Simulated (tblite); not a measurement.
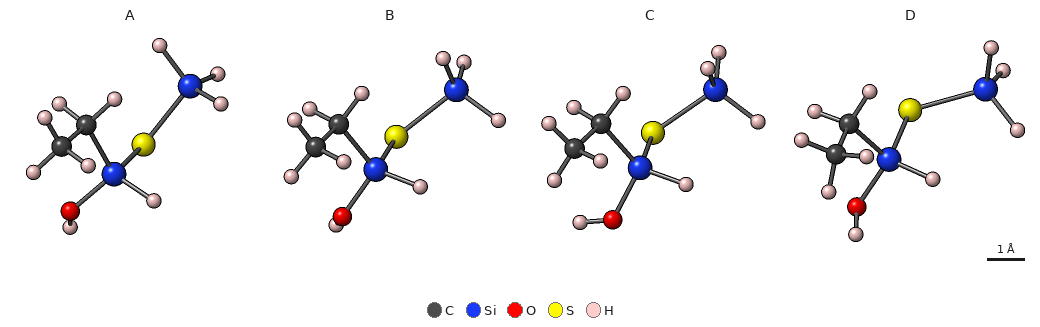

4 geometries from one relaxation of C2H10OSSi2, in shuffled order. A ball-and-stick model, seen from a free direction.

The calculation used GFN2-xTB geometry optimisation, gas phase (tblite). 

### Order the frames from highest to lowest energy.

D, C, B, A. They are steps 0, 100, 145, 240, at +13.6 kcal/mol, +2.29 kcal/mol, +0.63 kcal/mol relative to the last. The energy falls by 13.6 kcal/mol in 240 geometry steps. An H atom moves most after the best rigid fit: 1.43 Å. Largest moves by element: H 1.43 Å, S 1.04 Å, Si 0.50 Å, C 0.47 Å, O 0.35 Å. Among the contacts that change: O–Si 1.700 → 1.618 Å, H–O 1.004 → 0.954 Å, S–Si 2.131 → 2.164 Å, H–Si 1.486 → 1.459 Å. Bond angles that change, for instance: Si–O–H 108.9° → 121.4°, Si–S–Si 112.6° → 104.3°, S–Si–H 110.6° → 103.4°. Among other motions, groups turn about O–Si by about 135°, S–Si by about 60°, C–C by about 20°. Cost: 6.4 s on 1 thread of Intel(R) Xeon(R) Processor @ 2.50GHz, with other jobs on the host.
